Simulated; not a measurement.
**1T-TiSSe bilayer (like faces together) in a perpendicular field**

Wanted: the out-of-plane response of the 1T-TiSSe bilayer (like faces together). A positive field points along +c.

Program: an electronic-structure code. Level of theory: plane-wave DFT, r2SCAN-D4, built-in PAW, in the first sound run; inputs show where later runs differ. Results are calculated unless marked as measured.

### 1. The starting structure

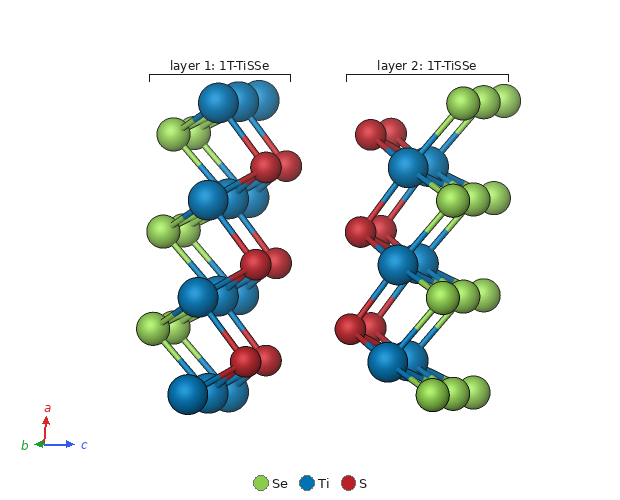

The starting structure, seen from the side, with the c axis across the page (selenium green, titanium blue, sulfur red). 3×2×1 cells are drawn. Bonds to atoms that aren't drawn are left out. Some periodic images of atoms are drawn too.

The cell holds 6 atoms: 2 Se, 2 Ti and 2 S. Its edges and angles: a = 3.475 Å, b = 3.475 Å, c = 50.010 Å, α = 90.0°, β = 90.0°, γ = 120.0°. Regions: layer 1: 1T-TiSSe, 3 atoms (1 Se, 1 Ti and 1 S); layer 2: 1T-TiSSe, 3 atoms (1 Se, 1 Ti and 1 S). Vacuum lies along c.

### 2. Relaxation

The starting cell is a guess, so the in-plane lattice and the atoms are relaxed first, with the slab cut off from its images along the normal.

Contents of input.yaml:

```yaml
crystal:
  lattice:
    - [3.475, 0.0, 0.0]
    - [-1.7375, 3.0094382782, 0.0]
    - [0.0, 0.0, 50.0096228985]
  atoms:
    - { symbol: Se, position: [0.6666666667, 0.3333333333, 0.4049220695] }
    - { symbol: Ti, position: [0.0, 0.0, 0.4398460891] }
    - { symbol: S, position: [0.3333333333, 0.6666666667, 0.4700057726] }
    - { symbol: Se, position: [0.0, 0.0, 0.5950779305] }
    - { symbol: Ti, position: [0.3333333333, 0.6666666667, 0.5601539109] }
    - { symbol: S, position: [0.6666666667, 0.3333333333, 0.5299942274] }
  periodic: [true, true, false]
kpoints:
  mp_grid: { grid: [12, 12, 1] }
hamiltonian:
  xc: r2scan
  dispersion: d4
scf:
  occupations: { method: fermi_dirac, width: 0.05 }
  convergence: { dr2_threshold: 1.0e-09 }
relax:
  f_tol: 0.004
  max_steps: 90
  cell: {}
output:
  write_potential: true
  write_density: true
  volumetric_format: npy
```

Launch:

```
$ dft run input.yaml --threads 4 --pin off --max-ram 12288MiB --backend cpu --events-out ev --progress --plain --runs-dir out
```

Numbers of over 12 decimals in the logs are rounded to 6 here.

What it wrote:

```text
Warning: relax.cell: scf.convergence.dr2_threshold = 1e-9 eV is looser than the 1.57635308235e-10 eV advised for a relaxation that steers and ends on the stress (1e-10 eV for each atom of the cell: 6, times the square of relax.cell.stress_2d_tol = 0.05 N/m over 19.5 Å (the atoms' height at the walk's start and 5 Å past either face), 2.563e-2 GPa, over a crystal's default 0.05). What an SCF threshold leaves in a stress goes as its square root, and in the free energy as the threshold itself, and one threshold admits the most on a small cell: [figures from the program's tests cut] Set scf.convergence.dr2_threshold to 1.57635308235e-10 eV or tighter. [rest of the remark cut]
Engine: dft, aarch64-unknown-linux-gnu
Pseudopotentials: kind: paw
Pseudopotential: Se, paw, valence charge 16, recommended cutoff 500 eV (meta_gga), Se.paw
Pseudopotential: Ti, paw, valence charge 12, recommended cutoff 500 eV (meta_gga), Ti.paw
Pseudopotential: S, paw, valence charge 6, recommended cutoff 500 eV (meta_gga), S.paw
Functional definition: r2SCAN
  parameter k0 = 0.174
  parameter k1 = 0.065
  parameter a1 = 4.9479
  exchange = r2scan_x(k0 = k0, k1 = k1, a1 = a1)
  correlation = r2scan_c
Crystal: 6 atoms, lattice volume = 522.991 Å³
Basis set: ecut = 500 eV, 13311 PW (Γ), exchange–correlation on 108×108×1500 points (64 copies of the dense FFT grid, shifted against one another)
Bands: 41, of which v1, the nominal top of the filled ones, is band 34 counted from 1 (33 counted from 0)
Symmetry: 6 space group operations
Space group: P3m1 (ITA 156), of the structure as read, at distance tolerance 8.1e-5 Å
k-points: 19 of 144 (time reversal used)
Non-local potential: Se, projectors of the file, l = 0: 2, l = 1: 2, l = 2: 3, l = 3: 1
Non-local potential: Ti, projectors of the file, l = 0: 3, l = 1: 2, l = 2: 3, l = 3: 1
Non-local potential: S, projectors of the file, l = 0: 2, l = 1: 2, l = 2: 2
PAW form: soft (Blöchl's): semilocal exchange-correlation on the pseudo side does not see the compensation charge
PAW frozen core: Se, regenerated for the run's functional (the file was generated under x = pbe(κ = 0.804, μ = 0.219515), c = pbe(β = 0.066725))
PAW frozen core: Ti, regenerated for the run's functional (the file was generated under x = pbe(κ = 0.804, μ = 0.219515), c = pbe(β = 0.066725))
PAW frozen core: S, regenerated for the run's functional (the file was generated under x = pbe(κ = 0.804, μ = 0.219515), c = pbe(β = 0.066725))
PAW one-centre angular grid: Se, 590 points (default); XC on 160 Gauss nodes
PAW one-centre angular grid: Ti, 590 points (default); XC on 160 Gauss nodes
PAW one-centre angular grid: S, 302 points (default); XC on 160 Gauss nodes
Initial density: superposition of atomic densities (neutral atoms: chi_scale 0, normalization atom), corrected by the library's trained network
Initial wavefunctions: pseudopotential atomic-orbital guess
Functional: x = r2scan, c = r2scan; τ floored in thin density (d = 2e-4 eV/Å³)
SCF iter   1: F=—  HF=-17785.084537 eV  |F-HF|=—  |Δ(HF+E_count)|=         —  Δρ=1.28e-2  dr2=2.45e0  dr2_τ=8.23e-2  ethr=1.77e-3  ⟨swp⟩=12.9  Hψ=4163  notcnv=0
preconditioner: auto → LDOS  [insulator: Δε(μ)=0.240 eV  Ē_g=7.067 eV  σ=0.050 eV  W_gap=0.65  n_scr=30 (ndim 8)  ℏωp=9.2 eV  f_vac=0.735  D(μ)=0.93/eV (n_scr^D=8)  ε∞_Penn≈2.7  β→1.0]
SCF iter   2: F=—  HF=-17787.209372 eV  |F-HF|=—  |Δ(HF+E_count)|=    2.12e0  Δρ=4.48e-2  dr2=3.39e1  dr2_τ=6.51e-1  ethr=1.77e-3  ⟨swp⟩=4.5  Hψ=2002  notcnv=0  defer=11  recentre
SCF iter   3: F=—  HF=-17784.955573 eV  |F-HF|=—  |Δ(HF+E_count)|=    2.25e0  Δρ=4.84e-3  dr2=3.33e-1  dr2_τ=1.69e-3  ethr=1.77e-3  ⟨swp⟩=3.9  Hψ=1906  notcnv=0  defer=5
SCF iter   4: F=—  HF=-17784.934009 eV  |F-HF|=—  |Δ(HF+E_count)|=   2.16e-2  Δρ=7.80e-4  dr2=7.14e-3  dr2_τ=2.15e-4  ethr=4.90e-4  ⟨swp⟩=2.9  Hψ=1402  notcnv=0  defer=10
SCF iter   5: F=—  HF=-17784.932398 eV  |F-HF|=—  |Δ(HF+E_count)|=   1.61e-3  Δρ=3.66e-4  dr2=2.39e-3  dr2_τ=2.36e-5  ethr=1.05e-5  ⟨swp⟩=3.0  Hψ=1682  notcnv=0  defer=10
SCF iter   6: F=—  HF=-17784.932276 eV  |F-HF|=—  |Δ(HF+E_count)|=   1.22e-4  Δρ=2.87e-4  dr2=8.41e-4  dr2_τ=2.82e-5  ethr=3.52e-6  ⟨swp⟩=3.1  Hψ=1554  notcnv=0  defer=10
SCF iter   7: F=—  HF=-17784.932180 eV  |F-HF|=—  |Δ(HF+E_count)|=   9.61e-5  Δρ=3.29e-5  dr2=1.74e-5  dr2_τ=6.92e-7  ethr=1.24e-6  ⟨swp⟩=2.7  Hψ=1049  notcnv=0  defer=10
SCF iter   8: F=—  HF=-17784.932176 eV  |F-HF|=—  |Δ(HF+E_count)|=   4.21e-6  Δρ=1.32e-5  dr2=2.05e-6  dr2_τ=7.68e-8  ethr=2.57e-8  ⟨swp⟩=3.5  Hψ=1503  notcnv=0  defer=10
SCF iter   9: F=—  HF=-17784.932148 eV  |F-HF|=—  |Δ(HF+E_count)|=   2.80e-5  Δρ=9.17e-6  dr2=1.08e-6  dr2_τ=2.02e-8  ethr=3.01e-9  ⟨swp⟩=2.8  Hψ=1193  notcnv=0  defer=10
SCF iter  10: F=—  HF=-17784.932148 eV  |F-HF|=—  |Δ(HF+E_count)|=   6.07e-8  Δρ=3.11e-6  dr2=1.40e-7  dr2_τ=1.27e-9  ethr=1.59e-9  ⟨swp⟩=2.2  Hψ=1054  notcnv=0  defer=10
SCF iter  11: F=—  HF=-17784.932148 eV  |F-HF|=—  |Δ(HF+E_count)|=   2.72e-9  Δρ=4.12e-7  dr2=1.48e-9  dr2_τ=3.76e-11  ethr=2.06e-10  ⟨swp⟩=2.6  Hψ=1211  notcnv=0  defer=10
SCF iter  12: F=-17784.932148 eV  HF=-17784.932148 eV  |F-HF|=6.22e-10  |Δ(HF+E_count)|=  1.96e-10  Δρ=1.47e-7  dr2=3.36e-10  dr2_τ=5.58e-12  ethr=1.47e-12  ⟨swp⟩=11.6  Hψ=5901  notcnv=0
SCF 1 converged in 12 iterations: F = -17784.932148 eV  dr2 = 3.36e-10
  greatest PAW one-centre occupation: 1.000 electrons in one spin orbital (limit 2), on the Se atom at site 0 (counted from 0), in its partial waves of l = 2
relax step   1: F+E_penalty+E_count = -17784.93214805 eV  Δ(F+E_penalty+E_count) = +0.000e0 eV  max|allowed force component| = 1.896e0 eV/Å  Δτ_max = 0.0000 Å  P = -6.649 N/m  Ω = 522.991 Å³  fix = [c, alpha, beta]  reactions: c +0.000 N/m  (12 SCF iters, accepted)
Crystal: 6 atoms, lattice volume = 521.909 Å³
Basis set: ecut = 500 eV, 13287 PW (Γ), exchange–correlation on 108×108×1500 points (64 copies of the dense FFT grid, shifted against one another)
Initial density: handed on by an earlier stage of this run
Initial wavefunctions: those handed on with the density
iter 1 solved again at ethr=1.11e-3 eV; its pass at ethr=3.10e-3 eV (dr2=7.56e-1 eV) is discarded
SCF iter   1: F=—  HF=-17785.133556 eV  |F-HF|=—  |Δ(HF+E_count)|=         —  Δρ=7.27e-3  dr2=7.57e-1  dr2_τ=4.79e-1  ethr=1.11e-3  ⟨swp⟩=1.3  Hψ=4677  notcnv=0
preconditioner: auto → LDOS  [insulator: Δε(μ)=0.387 eV  Ē_g=6.970 eV  σ=0.050 eV  W_gap=0.66  n_scr=30 (ndim 8)  ℏωp=9.2 eV  f_vac=0.744  D(μ)=0.90/eV (n_scr^D=8)  ε∞_Penn≈2.7  β→1.0]
[...]
SCF iter  12: F=-17785.539948 eV  HF=-17785.539948 eV  |F-HF|=2.55e-11  |Δ(HF+E_count)|=   1.15e-9  Δρ=1.63e-7  dr2=2.42e-10  dr2_τ=1.06e-11  ethr=1.47e-12  ⟨swp⟩=11.2  Hψ=5294  notcnv=0
SCF 3 converged in 12 iterations: F = -17785.539948 eV  dr2 = 2.42e-10
relax step   3: F+E_penalty+E_count = -17785.53994838 eV  Δ(F+E_penalty+E_count) = -4.801e-2 eV  max|allowed force component| = 1.965e-1 eV/Å  Δτ_max = 0.1610 Å  P = -0.277 N/m  Ω = 523.428 Å³  energy of the carried Pulay correction = -2.350e-5 eV  fix = [c, alpha, beta]  reactions: c -0.000 N/m  (12 SCF iters, accepted)
[...]
relax step   4: F+E_penalty+E_count = -17785.54308004 eV  Δ(F+E_penalty+E_count) = -3.132e-3 eV  max|allowed force component| = 6.752e-2 eV/Å  Δτ_max = 0.0552 Å  P = -0.210 N/m  Ω = 523.689 Å³  energy of the carried Pulay correction = -3.751e-5 eV  fix = [c, alpha, beta]  reactions: c -0.000 N/m  (11 SCF iters, accepted)
[...]
relax step   5: F+E_penalty+E_count = -17785.54391106 eV  Δ(F+E_penalty+E_count) = -8.310e-4 eV  max|allowed force component| = 1.420e-2 eV/Å  Δτ_max = 0.0233 Å  P = +0.010 N/m  Ω = 523.492 Å³  energy of the carried Pulay correction = -2.693e-5 eV  fix = [c, alpha, beta]  reactions: c +0.000 N/m  (10 SCF iters, accepted)
[...]
relax step   6: F+E_penalty+E_count = -17785.54394480 eV  Δ(F+E_penalty+E_count) = -3.374e-5 eV  max|allowed force component| = 1.469e-3 eV/Å  Δτ_max = 0.0053 Å  P = +0.004 N/m  Ω = 523.493 Å³  energy of the carried Pulay correction = -2.698e-5 eV  fix = [c, alpha, beta]  reactions: c +0.000 N/m  (9 SCF iters, accepted)
Initial wavefunctions: pseudopotential atomic-orbital guess (no wavefunctions were taken with the density)
iter 1 solved again at ethr=3.14e-6 eV; its pass at ethr=3.10e-3 eV (dr2=2.14e-3 eV) is discarded
SCF iter   1: F=—  HF=-17785.543914 eV  |F-HF|=—  |Δ(HF+E_count)|=         —  Δρ=7.31e-6  dr2=2.13e-7  dr2_τ=1.13e-8  ethr=3.14e-6  ⟨swp⟩=4.8  Hψ=6659  notcnv=0
eigensolver tolerance schedule: the retry pair's looser diagonalisation over-reported the residual by 10033.40 of it (diagonalisation noise at an unbounded share of the residual, at the tolerance the schedule requests for it); recorded, not acted on — ethr = c·dr2/N_el stays at c = 1.0e-1
preconditioner: auto → LDOS  [insulator: Δε(μ)=0.368 eV  Ē_g=7.086 eV  σ=0.050 eV  W_gap=0.68  n_scr=30 (ndim 8)  ℏωp=9.2 eV  f_vac=0.746  D(μ)=0.91/eV (n_scr^D=8)  ε∞_Penn≈2.7  β→1.0]
SCF iter   2: F=—  HF=-17785.543970 eV  |F-HF|=—  |Δ(HF+E_count)|=   5.56e-5  Δρ=1.17e-5  dr2=2.74e-6  dr2_τ=5.37e-8  ethr=3.13e-10  ⟨swp⟩=5.8  Hψ=2789  notcnv=0
SCF iter   3: F=—  HF=-17785.543969 eV  |F-HF|=—  |Δ(HF+E_count)|=   2.97e-7  Δρ=2.72e-6  dr2=9.90e-8  dr2_τ=3.10e-9  ethr=3.13e-10  ⟨swp⟩=3.5  Hψ=1452  notcnv=0
SCF iter   4: F=—  HF=-17785.543964 eV  |F-HF|=—  |Δ(HF+E_count)|=   5.37e-6  Δρ=2.10e-6  dr2=6.20e-8  dr2_τ=2.63e-9  ethr=1.46e-10  ⟨swp⟩=2.7  Hψ=1141  notcnv=0
SCF iter   5: F=—  HF=-17785.543966 eV  |F-HF|=—  |Δ(HF+E_count)|=   2.41e-6  Δρ=1.41e-6  dr2=2.07e-8  dr2_τ=1.11e-9  ethr=9.11e-11  ⟨swp⟩=2.8  Hψ=1116  notcnv=0
SCF iter   6: F=—  HF=-17785.543968 eV  |F-HF|=—  |Δ(HF+E_count)|=   2.16e-6  Δρ=6.93e-7  dr2=6.55e-9  dr2_τ=2.66e-10  ethr=3.05e-11  ⟨swp⟩=3.2  Hψ=1278  notcnv=0
SCF iter   7: F=-17785.543969 eV  HF=-17785.543969 eV  |F-HF|=2.19e-8  |Δ(HF+E_count)|=   7.81e-7  Δρ=1.62e-7  dr2=3.76e-10  dr2_τ=1.48e-11  ethr=1.47e-12  ⟨swp⟩=11.4  Hψ=6066  notcnv=0
SCF 7 converged in 7 iterations: F = -17785.543969 eV  dr2 = 3.76e-10
relax step   7: F+E_penalty+E_count = -17785.54396929 eV  Δ(F+E_penalty+E_count) = -2.449e-5 eV  max|allowed force component| = 1.471e-3 eV/Å  Δτ_max = 0.0000 Å  P = +0.002 N/m  Ω = 523.493 Å³  fix = [c, alpha, beta]  reactions: c +0.000 N/m  stress off target by 2.08e-3 N/m on what of the cell is left free  SCF on the basis re-selected at this cell (its energy is not comparable with the rows above)  (7 SCF iters)
basis re-selected at this cell: Δ(F+E_penalty+E_count) = -2.449e-5 eV, ΔP = -0.002 N/m vs the last step (what re-selecting the basis moved, of the pressure what is left beyond the Pulay correction that the steps carried, after the strain that the cell walked since its last selection, with what the two solves' SCF thresholds leave and, on support functions, any second-order correction that the steps lacked; it is no m [...]
WARN: The output density's exchange-correlation potential varies sharply where the density is thin. Do not read a vacuum level from v_tot or v_xc, or from such a field of the output density. On a cell that repeats whose density bears no net charge and no dipole along the vacuum's axis use v_es (v_loc + v_h of the components); under efield.dipole_correction with no amplitude use v_es + v_field, which holds any externa [...]
SCF converged after 7 iterations
Free energy (F): -17785.543969 eV
Harris-Foulkes:  -17785.543969 eV  (|F-HF|=2.19e-8)
Internal energy: -17785.536096 eV  (E = F + TS)
E sigma→0 (E₀):  -17785.540033 eV
Entropy (-TS):   -0.007873 eV (-1.312 meV/atom)
Fermi energy:    -5.542644 eV
--- Per-component energies (eV) ---
  E_band       = -2186.191332
  E_kinetic    = 995.448995
  E_local      = -342806.932764  (includes V_loc(G=0)·N_el)
  E_nonlocal   = -1123.822844
  E_hartree    = 170666.082263
  E_xc         = -568.244276
  E_vxc        = -669.156373  (∫ρ·V_xc dr)
  E_paw        = -7179.522427  (= ΣΔE_a)
  E_vpaw       = 48.406155  (= ΣTr[D̂ρ^β])
  E_aug_tail   = -0.000237  (compensation charges beyond the density's cutoff)
  E_vtau       = 37.700382  (kinetic-family band-sum trace: ∫τ·v_τ [+ j·A + Jᵃ·Aᵃ] dr)
  E_ewald      = 162236.258471
  E_disp       = -0.547291  (pairwise vdW)
  E_core_change = -4.255988  (= ΣΔE_core)
  E_smearing   = -0.007873  (= −TS)
  E_closure    = -0.000000  (closes the sum)
  Σ components = -17785.543969   (vs F -17785.543969, Δ=0.00e0)
--- Forces (eV/Å), atoms counted from 1 ---
  atom   1  Se     0.00000000    -0.00000000    -0.00022916
  atom   2  Ti     0.00000000     0.00000000     0.00019707
  atom   3  S      0.00000000     0.00000000     0.00015674
  atom   4  Se     0.00000000    -0.00000000    -0.00027660
  atom   5  Ti    -0.00000000     0.00000000     0.00147207
  atom   6  S      0.00000000     0.00000000    -0.00131212
  max |Σ_I F_I| component: 8.00e-6 eV/Å
--- 2D stress c σ (N/m, compression-positive) ---
        0.002083       0.000000      -0.000000
        0.000000       0.002083       0.000000
       -0.000000       0.000000       0.000000
  P = ½ c Tr σ = 0.0021 N/m
--- Band table (eV; the first three rows and the last of 19) ---
  k-point 0: bands = [... 30 lower, -5.4722, -5.4722, -5.4255, -5.4255, -5.1618, -5.1618, -5.1546, -5.1546, ... 3 higher]
  k-point 1: bands = [... 30 lower, -6.2232, -6.1857, -5.9161, -5.8727, -4.9772, -4.9632, -4.7434, -4.7204, ... 3 higher]
  k-point 2: bands = [... 30 lower, -6.9506, -6.5547, -6.4078, -6.3646, -5.0332, -5.0108, -4.3308, -4.3049, ... 3 higher]
  k-point 18: bands = [... 30 lower, -8.3181, -8.1624, -8.1604, -8.1419, -4.4437, -4.4430, -4.1361, -4.1343, ... 3 higher]
  the weakly bound empty levels are not read free of the cell's end (no_gap_told)
--- Relaxed structure (6 steps of the walk, 6 accepted, 1 SCFs on fresh bases) ---
  F+E_penalty+E_count = -17785.54396929 eV   max|allowed force component| = 1.471e-3 eV/Å   (the final SCF, on the basis selected at the relaxed cell)
  cell:  # Å, volume = 523.4926 Å³
    - [3.476668, 0.0, 0]
    - [-1.738334, 3.010882, 0]
    - [0, 0, 50.0096228985]
  atoms:
    - { symbol: Se, position: [0.666667, 0.333333, 0.410452] }
    - { symbol: Ti, position: [0, 0, 0.442356] }
    - { symbol: S, position: [0.333333, 0.666667, 0.468896] }
    - { symbol: Se, position: [0, 0, 0.589544] }
    - { symbol: Ti, position: [0.333333, 0.666667, 0.557675] }
    - { symbol: S, position: [0.666667, 0.333333, 0.531077] }
```

Wall time 3.7 min (4 threads of Arm Neoverse V1, shared host); peak memory 1.9 GiB.

The steps of the relaxation:

| step | energy less that of the first step (eV) | largest force component (eV/Å) | volume (Å³) |
| --- | --- | --- | --- |
| 1 | 0.0000 | 1.8958 | 522.99 |
| 2 | -0.5598 | 0.6534 | 521.91 |
| 3 | -0.6078 | 0.1965 | 523.43 |
| 4 | -0.6109 | 0.0675 | 523.69 |
| 5 | -0.6118 | 0.0142 | 523.49 |
| 6 | -0.6118 | 0.0015 | 523.49 |
| 7* | -0.6118 | 0.0015 | 523.49 |

Relaxation steps marked * repeat the geometry before them on a plane-wave basis chosen anew for their cell, so energy and pressure can jump there.

The run keeps the 6 symmetry operations that it works with, so distortions that break them were not tested.

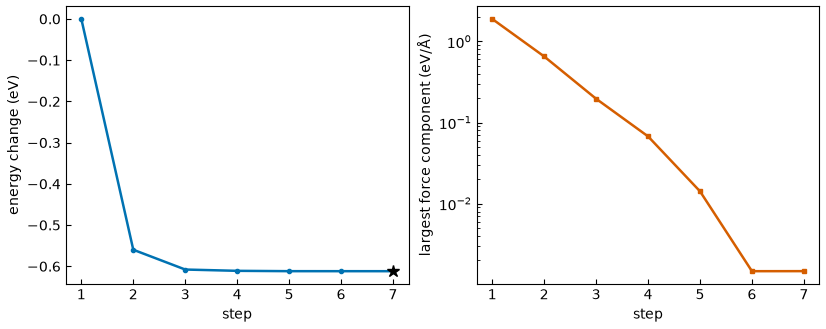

Energy and largest force along the relaxation. Stars mark steps on a basis chosen anew.

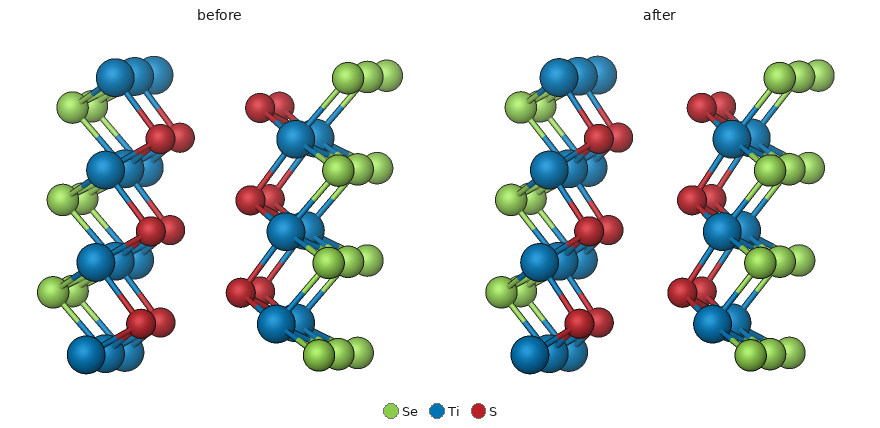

Before and after, at one scale. Bonds to atoms that aren't drawn are left out.

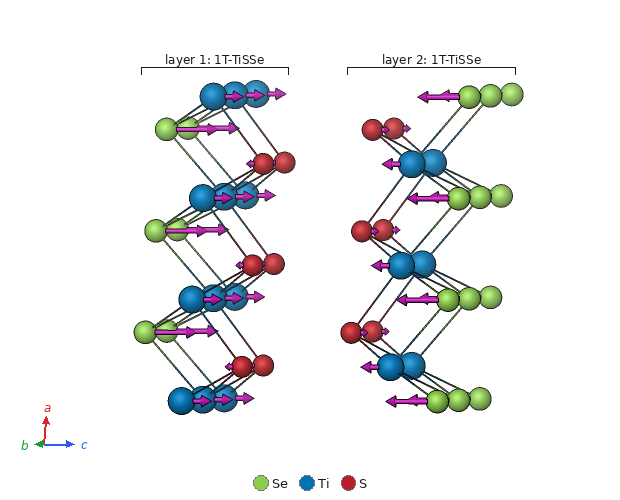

Displacements in the relaxation, exaggerated, measured against the changing cell; the longest in the cell stands for 0.28 Å. Bonds to atoms that aren't drawn are left out. 3×2×1 cells are drawn. Some periodic images of atoms are drawn too.

| cell as run | before | after | change |
| --- | --- | --- | --- |
| a (Å) | 3.475 | 3.477 | +0.0 % |
| b (Å) | 3.475 | 3.477 | +0.0 % |

The atoms that moved most (Å, along periodic axes as changes of fractional coordinates times the final cell, across vacuum about the mean position):

| atom | dx | dy | dz | length |
| --- | --- | --- | --- | --- |
| Se4 | 0.000 | 0.000 | -0.277 | 0.277 |
| Se1 | 0.000 | 0.000 | 0.277 | 0.277 |
| Ti2 | 0.000 | 0.000 | 0.126 | 0.126 |
| Ti5 | 0.000 | 0.000 | -0.124 | 0.124 |
| S3 | 0.000 | 0.000 | -0.056 | 0.056 |
| S6 | 0.000 | 0.000 | 0.054 | 0.054 |

Final coordinates:

```xyz
6
Lattice="3.4767 0.0000 0.0000 -1.7383 3.0109 0.0000 0.0000 0.0000 50.0096" Properties=species:S:1:pos:R:3
Se    1.7383    1.0036   20.5265
Ti    0.0000    0.0000   22.1220
S     0.0000    2.0073   23.4493
Se    0.0000    0.0000   29.4829
Ti    0.0000    2.0073   27.8891
S     1.7383    1.0036   26.5590
```

Numbers from this step:

```yaml
energy_at_zero_smearing: -17785.5400 eV
```

The lattice constant a goes from 3.475 to 3.477 Å.

[end of part 1 of 4]

[Logs are printed without paths, hosts, clocks, repeated set-up lines and the standing remarks that a program may print on its own settings, such as how far it seeks lower states.]

[Hosts, paths, dates, database ids (printed as entryN), source tags and the programs' standing remarks are cut or masked in the printed files.]

[Maps of the electrostatic potential energy from the program leave out the sawtooth potential of an applied field or a dipole correction, so their vacuum need not be flat; planar profiles and work functions include it.]
